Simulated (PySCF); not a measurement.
Run report: C$_{3}$H$_{5}$Br, spin–spin coupling calculation

- system: C$_{3}$H$_{5}$Br
- method: B3LYP/pcseg-1 H:pcJ-1 indirect spin-spin coupling, non-relativistic, gas phase (PySCF 2.14.0)

The geometry comes from this level: GFN2-xTB, MD frame at 6000 fs, 500 K.

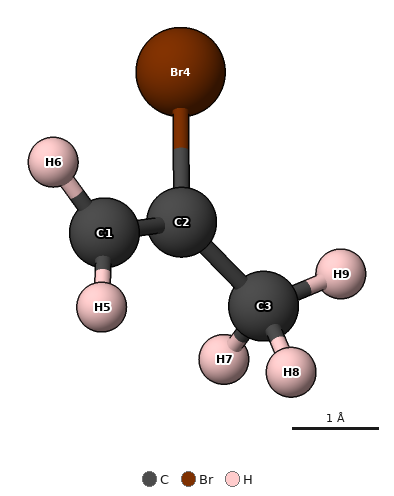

The structure as given in the input (ball-and-stick view, seen at a tilt; atoms are numbered from 1 in the order of the input). Bond lengths as drawn: Br–C 1.98 Å, C–C 1.37 to 1.48 Å and C–H 1.05 to 1.15 Å.

### The input
```
{"job": {"kind": "j", "xc": "B3LYP", "basis": {"default": "pcseg-1", "H": "pcJ-1"}, "nuclei": ["H"]}, "charge": 0, "multiplicity": 1}
C     -2.310185    -2.055830    -0.036047
C     -1.832258    -0.772279    -0.086690
C     -2.478088     0.460458    -0.587736
Br    -0.011392    -0.538978     0.654631
H     -3.247408    -2.339223    -0.491415
H     -1.694731    -2.847835     0.325339
H     -3.086691     0.889422     0.156019
H     -3.254195     0.284784    -1.373154
H     -1.816400     1.356170    -0.878951
```

The first line tells a small driver script what to run in PySCF; the rest is the geometry in Å.

Launched with:
```bash
OMP_NUM_THREADS=1 python <driver script> task.json out
```

### Output
```
coarse grid: 35232 points
cycle   1  E = -2691.1425416722  dE = -9.222e-01  |g| = 3.397e-01  |ddm| = 2.713e+00
cycle   2  E = -2691.1008181841  dE =  4.172e-02  |g| = 5.315e-01  |ddm| = 7.269e-01
cycle   3  E = -2691.1701030058  dE = -6.928e-02  |g| = 1.114e-01  |ddm| = 5.071e-01
cycle   4  E = -2691.1734407839  dE = -3.338e-03  |g| = 2.249e-02  |ddm| = 1.262e-01
cycle   5  E = -2691.1735612546  dE = -1.205e-04  |g| = 7.624e-03  |ddm| = 3.162e-02
cycle   6  E = -2691.1735795878  dE = -1.833e-05  |g| = 1.679e-03  |ddm| = 1.353e-02
cycle   7  E = -2691.1735801921  dE = -6.043e-07  |g| = 6.565e-04  |ddm| = 2.294e-03
final grid: 73560 points
cycle   8  E = -2691.1735417152  dE =  1.524e-07  |g| = 9.917e-04  |ddm| = 2.054e-03
cycle   9  E = -2691.1735412645  dE =  4.507e-07  |g| = 1.593e-03  |ddm| = 2.795e-03
cycle  10  E = -2691.1735419933  dE = -7.287e-07  |g| = 1.975e-04  |ddm| = 1.759e-03
cycle  11  E = -2691.1735420034  dE = -1.016e-08  |g| = 1.686e-05  |ddm| = 1.809e-04
cycle  12  E = -2691.1735420035  dE = -8.185e-11  |g| = 2.782e-06  |ddm| = 2.270e-05
```

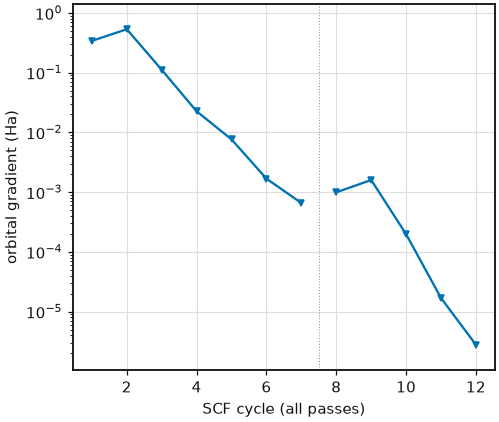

Convergence of the self-consistent field: orbital gradient against the SCF cycle. The dotted line marks the change from a coarse to the final integration grid. The first 7 cycles use a coarse grid, the final grid takes over at cycle 8, and the field converges after 12 cycles in all.

```
converged SCF energy = -2691.1735420035

Indirect spin-spin couplings (Hz)
  i      j    bonds     total        FC       PSO       DSO        SD
  4 H    5 H    2     -3.919    -3.520     2.860    -3.258         -
  4 H    6 H    4     -4.979    -4.903     0.427    -0.503         -
  4 H    7 H    4     -1.270    -1.609    -0.508     0.847         -
  4 H    8 H    4     -1.489    -1.070     1.010    -1.429         -
  5 H    6 H    4     -6.202    -5.655     1.060    -1.607         -
  5 H    7 H    4     -1.955    -1.428     1.004    -1.532         -
  5 H    8 H    4      1.448     2.130     1.077    -1.759         -
  6 H    7 H    2    -26.271   -26.418     1.849    -1.702         -
  6 H    8 H    2    -24.849   -25.091     1.856    -1.613         -
  7 H    8 H    2    -12.637   -12.468     2.027    -2.196         -
```

### Results in brief

```tsv
quantity	value
outcome	converged
total energy	−2691.173542 hartree
HOMO	−6.85 eV
LUMO	−0.63 eV
dipole moment	1.93 D
hardware	1 CPU thread, shared host
wall time	5 s
peak memory	0.62 GiB
```

### Notes

Spin–orbit coupling is left out, which matters for the heavy atoms.

Hardware used: one thread of Intel Xeon 6985P-C. The machine was shared with other jobs.
